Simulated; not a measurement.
# 4 CH3CH2OH in a periodic box: molecular dynamics, part 3 of 3

The plan is to see how the packed molecules move, order and perhaps react. The start is relaxed first. Runs: 30 steps of 0.5 fs under a Langevin thermostat at 400 K; 30 steps of 0.5 fs under a Nosé-Hoover thermostat at 400 K. The molecules were packed at random to 0.717 g/cm³.

DFT r2SCAN+D3(BJ), plane waves, PAW, scalar-relativistic, no spin polarisation. Earlier steps stand in the parts before.

## 10. The trajectory

The trajectory, every 2 steps (energies from step 0); msd is the mean square displacement from the start, the centre of mass held:

| time (fs) | T (K) | potential energy change (meV/atom) | conserved energy change (meV/atom) | msd H (Å²) | msd C (Å²) | msd O (Å²) |
| --- | --- | --- | --- | --- | --- | --- |
| 0.0 | 400 | 0.0 | 0.00 | 0.000 | 0.000 | 0.000 |
| 1.0 | 384 | 2.0 | 0.03 | 0.000 | 0.000 | 0.000 |
| 2.0 | 353 | 6.0 | 0.08 | 0.002 | 0.000 | 0.000 |
| 3.0 | 326 | 9.3 | 0.10 | 0.004 | 0.001 | 0.000 |
| 4.0 | 320 | 10.2 | 0.10 | 0.006 | 0.002 | 0.001 |
| 5.0 | 329 | 9.0 | 0.06 | 0.008 | 0.002 | 0.001 |
| 6.0 | 339 | 7.7 | 0.04 | 0.011 | 0.003 | 0.001 |
| 7.0 | 338 | 7.8 | 0.04 | 0.014 | 0.004 | 0.002 |
| 8.0 | 325 | 9.5 | 0.05 | 0.018 | 0.005 | 0.002 |
| 9.0 | 306 | 12.0 | 0.07 | 0.021 | 0.007 | 0.002 |
| 10.0 | 291 | 13.9 | 0.09 | 0.024 | 0.008 | 0.003 |
| 11.0 | 290 | 14.0 | 0.10 | 0.027 | 0.009 | 0.004 |
| 12.0 | 308 | 11.7 | 0.08 | 0.030 | 0.010 | 0.004 |
| 13.0 | 336 | 8.1 | 0.05 | 0.033 | 0.012 | 0.005 |
| 14.0 | 357 | 5.5 | 0.02 | 0.036 | 0.013 | 0.005 |
| 15.0 | 358 | 5.5 | 0.02 | 0.039 | 0.015 | 0.006 |

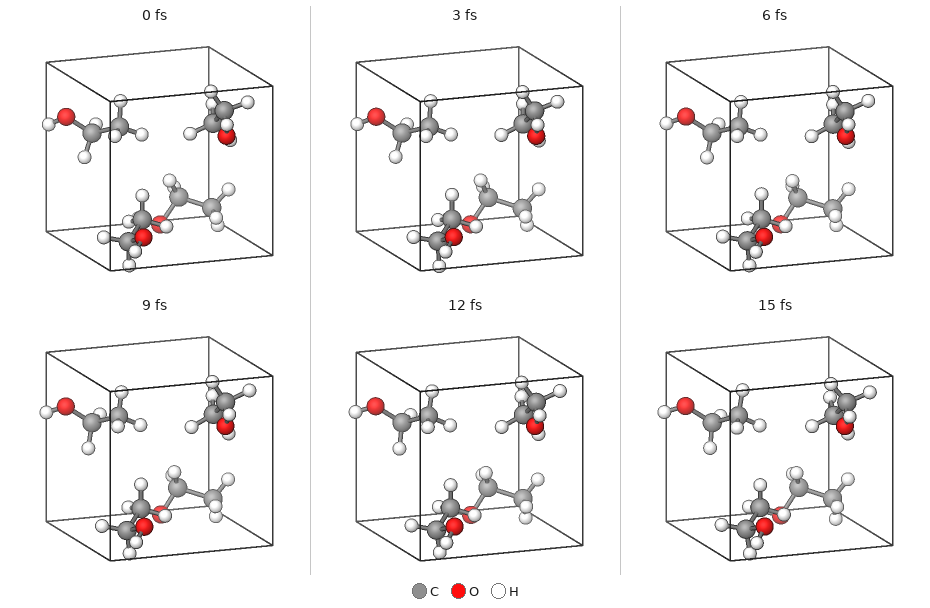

Six frames of the run, seen slightly off an axis. Each atom of the cell is drawn once. Atoms are followed across the cell's faces. Sticks are the contacts of the first frame, kept unless stretched by 40 %.

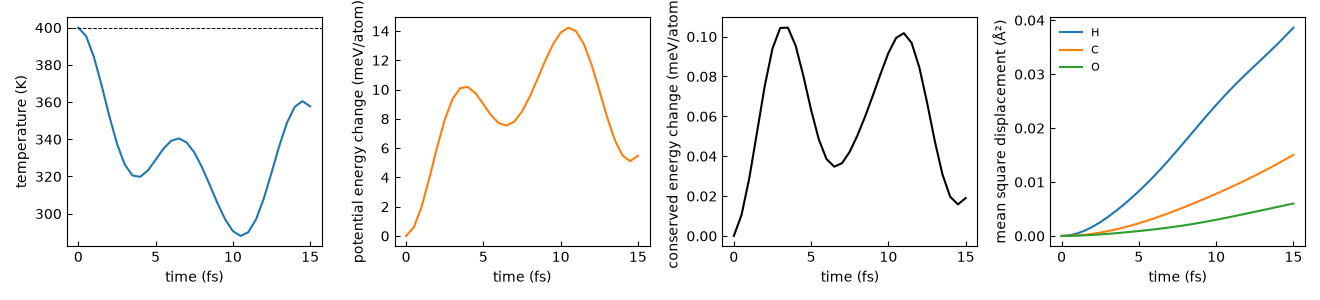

Traces against time; each panel has its own scale. The dashed line is the set temperature.

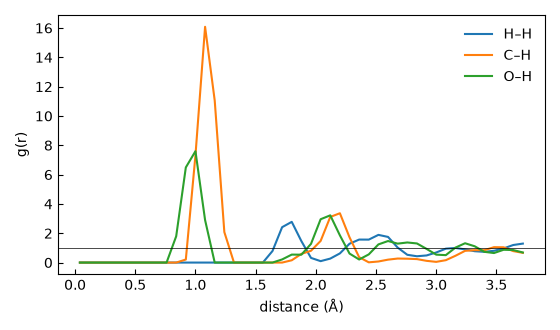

Pair distribution functions over the second half of the run, in bins of 0.08 Å, lightly smoothed, out to 3.8 Å.

First peaks of g(r) (not always the tallest), and, where a minimum follows, the mean number of second-named atoms round a first-named one up to the next minimum:

| pair | peak (Å) | height | minimum (Å) | neighbours |
| --- | --- | --- | --- | --- |
| H–H | 1.80 | 2.8 | 2.04 | 1.3 |
| C–H | 1.08 | 16.1 | 1.32 | 2.5 |
| O–H | 1.00 | 7.6 | 1.16 | 1.0 |

## 11. Positions and forces

Extended XYZ, with forces in eV/Å:

```xyz
36
Lattice="7.529 0.000 0.000 0.000 7.529 0.000 0.000 0.000 7.529" Properties=species:S:1:pos:R:3:forces:R:3 pbc="T T T" time_fs=5.0 T=329 dE=0.3240
C     2.975    1.985    5.045    0.580   -0.231    0.925
C     1.791    1.203    4.567    0.412   -0.055    0.319
O     1.676    0.050    5.367   -0.883   -1.344    0.018
H     1.038   -0.603    4.967    0.907    0.727    0.576
H     0.917    1.825    4.691   -0.559    0.293   -0.299
H     1.924    0.897    3.547   -0.158    0.084   -0.855
H     3.036    2.965    4.619   -0.127    0.616   -0.381
H     2.882    2.113    6.127   -0.038    0.130    0.028
H     3.948    1.506    4.902   -0.179   -0.267   -0.224
C     5.506    5.358    5.442    0.264    0.067    1.846
C     6.747    5.413    6.294    1.014    0.258   -0.472
O     7.877    5.017    5.496   -0.765    0.290   -0.348
H     8.537    4.859    6.163    1.037   -0.333    0.333
H     6.961    6.394    6.704   -0.242    0.883   -0.315
H     6.782    4.849    7.214   -0.718   -1.007    0.151
H     4.680    5.681    6.098   -0.139   -0.549   -0.700
H     5.598    6.030    4.632    0.107    1.034   -0.826
H     5.447    4.384    4.993   -0.587   -0.611    0.183
C     2.582    6.487    0.894   -3.552   -0.046    1.968
C     1.802    5.185    1.321    0.323    1.573    2.216
O     1.876    4.360    0.235    0.307   -1.435   -1.624
H     1.628    3.473    0.499   -0.221   -0.322   -0.056
H     2.294    4.702    2.238   -0.598    0.680   -0.997
H     0.718    5.356    1.573    0.867    0.296    0.063
H     2.434    7.287    1.655    0.374   -0.620   -0.163
H     3.581    6.216    0.826    1.808   -0.095   -0.636
H     2.069    6.870    0.017    0.675   -0.116   -0.621
C     5.271    2.135    1.456   -0.142   -0.610    1.044
C     6.191    1.118    0.790   -0.399    0.659   -1.343
O     7.540    1.347    1.261   -0.717    0.278   -0.545
H     8.116    0.743    0.791    0.107   -0.171   -0.174
H     5.923    0.091    1.008   -0.216   -0.285    0.126
H     6.019    1.271   -0.370    0.871   -0.321    1.903
H     4.195    1.914    1.236    0.972    0.515   -0.274
H     5.330    2.113    2.574    0.245   -0.125   -0.825
H     5.641    3.110    1.133   -0.633    0.161   -0.020
36
Lattice="7.529 0.000 0.000 0.000 7.529 0.000 0.000 0.000 7.529" Properties=species:S:1:pos:R:3:forces:R:3 pbc="T T T" time_fs=10.0 T=291 dE=0.5000
C     3.022    1.945    5.082   -1.222    1.423   -1.048
C     1.773    1.210    4.572    0.575    0.504   -0.423
O     1.665    0.032    5.378    0.726    1.439    0.498
H     1.106   -0.652    5.054   -0.949   -0.843   -0.866
H     0.881    1.942    4.657    1.071   -1.343   -0.121
H     1.978    0.976    3.490   -0.682   -0.016    0.822
H     3.072    2.938    4.603   -0.246   -0.179    0.120
H     2.911    2.137    6.117    0.040    0.103    1.178
H     3.985    1.543    4.882    0.603   -1.110   -0.157
C     5.510    5.368    5.429    1.827   -0.071   -2.007
C     6.783    5.441    6.259    0.324    0.421    1.867
O     7.879    4.986    5.494    1.518    0.341    0.874
H     8.626    4.885    6.176   -1.170   -0.088   -1.202
H     6.984    6.469    6.731   -0.296   -0.786   -1.055
H     6.777    4.812    7.212   -0.697    0.276   -1.083
H     4.673    5.644    6.019   -1.012   -0.213    0.320
H     5.547    6.057    4.509    0.140   -0.638    1.449
H     5.528    4.347    4.959   -0.678    0.733    0.773
C     2.542    6.521    0.880   -0.693   -2.002    0.653
C     1.809    5.173    1.329    0.295    3.323   -0.088
O     1.863    4.375    0.215    0.419   -1.253   -1.274
H     1.629    3.487    0.469   -0.294   -0.613   -0.061
H     2.361    4.822    2.164    0.439   -0.855    0.846
H     0.770    5.329    1.623   -0.101    0.280    0.193
H     2.362    7.280    1.629    0.301    0.229    0.279
H     3.623    6.219    0.820   -1.012    0.796   -0.313
H     2.067    6.834   -0.056    0.682    0.031   -0.062
C     5.228    2.113    1.482    1.826   -0.415    0.566
C     6.173    1.091    0.810   -0.443    0.103    2.339
O     7.530    1.372    1.268   -0.751   -0.316   -0.492
H     8.081    0.775    0.749    0.149    0.075    0.066
H     5.891    0.040    1.048    0.203    0.566   -0.055
H     6.098    1.253   -0.217    0.070    0.009   -1.948
H     4.185    1.951    1.306   -0.503   -0.026   -0.581
H     5.359    2.066    2.567    0.087    0.006   -0.048
H     5.602    3.087    1.154   -0.545    0.111    0.039
36
Lattice="7.529 0.000 0.000 0.000 7.529 0.000 0.000 0.000 7.529" Properties=species:S:1:pos:R:3:forces:R:3 pbc="T T T" time_fs=15.0 T=358 dE=0.1971
C     3.050    1.929    5.105   -0.092    0.761    0.066
C     1.770    1.224    4.573    2.108   -0.590    0.452
O     1.658    0.029    5.393   -0.784   -0.122   -0.636
H     1.114   -0.742    5.070    0.481    1.210   -0.187
H     0.940    1.927    4.613   -0.410   -0.233    0.451
H     1.960    1.048    3.503   -0.303   -0.557    0.185
H     3.083    2.904    4.596    0.010    0.006    0.183
H     2.949    2.165    6.205    0.304   -0.463   -1.086
H     4.057    1.469    4.853   -1.414   -0.043    0.506
C     5.542    5.378    5.390   -0.324    0.314    0.693
C     6.823    5.475    6.254   -1.504   -0.883   -0.069
O     7.898    4.960    5.500   -0.746    0.906   -1.570
H     8.627    4.894    6.089    1.211   -0.402    1.133
H     6.979    6.479    6.648    0.270    0.236   -0.155
H     6.693    4.794    7.107   -0.178    0.247    0.164
H     4.587    5.574    5.953    1.075   -0.260   -0.325
H     5.515    6.035    4.519    0.350    0.220    0.086
H     5.533    4.369    5.000   -0.264   -0.356   -0.046
C     2.483    6.521    0.880    0.685   -0.853   -0.472
C     1.824    5.218    1.339    1.056    0.575   -0.571
O     1.856    4.371    0.178   -0.124   -1.526    0.729
H     1.600    3.447    0.431    0.150    1.242   -0.245
H     2.458    4.862    2.156   -0.267   -0.547   -0.007
H     0.813    5.334    1.695   -0.498    0.149    0.119
H     2.326    7.291    1.627    0.085    0.270   -0.057
H     3.585    6.300    0.778   -0.995    0.436    0.153
H     2.141    6.801   -0.135   -0.003    0.184    0.640
C     5.214    2.084    1.518    0.528    0.013   -0.781
C     6.148    1.070    0.862    0.284    1.151   -0.798
O     7.510    1.393    1.268   -0.213   -0.693   -0.006
H     8.062    0.814    0.715   -0.080    0.296    0.323
H     5.876    0.039    1.087    0.109   -0.112    0.166
H     6.191    1.226   -0.222   -0.669   -0.334   -0.056
H     4.145    1.989    1.315    0.229   -0.432   -0.089
H     5.400    2.020    2.563   -0.106    0.110    1.037
H     5.503    3.079    1.179    0.041    0.082    0.072
```

On run 2: Against a set 400 K the second half averages 321 K with a spread of 25 K (in equilibrium 36 atoms would scatter by about 55 K, over a far longer run); 10 meV/atom has gone into potential energy, and a thermostat that acts over some 100 fs has not made it up in 15 fs. The conserved energy strays from its start by at most 0.10 meV/atom, 0.2 % of the mean kinetic energy, which is good for a step of 0.5 fs. Over the second half H atoms stand 0.2 Å (root mean square) from where they began, and the farthest move is 0.4 Å.

## 12. Summary of results

What follows sums up all 3 parts.

| quantity | value |
| --- | --- |
| relaxation of the start | 5 moves, 0.568 eV lower |
| run 1: length | 30 steps of 0.5 fs |
| run 1: temperature, first and last step | 389 and 313 K |
| run 1: temperature, second half | mean 213 K, from 158 to 313 K |
| run 1: potential energy, second half | +29 meV/atom from this run's first step |
| run 1: mean square displacement, second half | H 0.016, O 0.003, C 0.003 Å² |
| run 2: length | 30 steps of 0.5 fs |
| run 2: temperature, first and last step | 400 and 358 K |
| run 2: temperature, second half | mean 321 K, from 288 to 360 K |
| run 2: potential energy, second half | +10 meV/atom from this run's first step |
| run 2: largest change of the conserved energy | 0.10 meV/atom |
| run 2: mean square displacement, second half | H 0.028, C 0.010, O 0.004 Å² |

**Reading.** Mean temperatures of the second halves: 213 K, 321 K. In the last run: over the second half H atoms stand 0.2 Å (root mean square) from where they began, and the farthest move is 0.4 Å. 15 fs on 36 atoms is far too short and small for converged averages. The nuclei move classically, without zero-point motion, which matters most for hydrogen.

Wall-clock times with 36 atoms in the input: r2SCAN-D3(BJ) relaxation, 3.3 min; r2SCAN-D3(BJ) dynamics run (2 runs), 8.9 to 11 min each. They ran on one thread of Intel Xeon Platinum 8488C (Sapphire Rapids). Launch command: `dft run input.yaml --threads 1 --pin off --max-ram 3072MiB --backend cpu --events-out ev --progress --plain --runs-dir out`. This isn't a like-for-like benchmark. The hosts were shared, and the program was a development build.
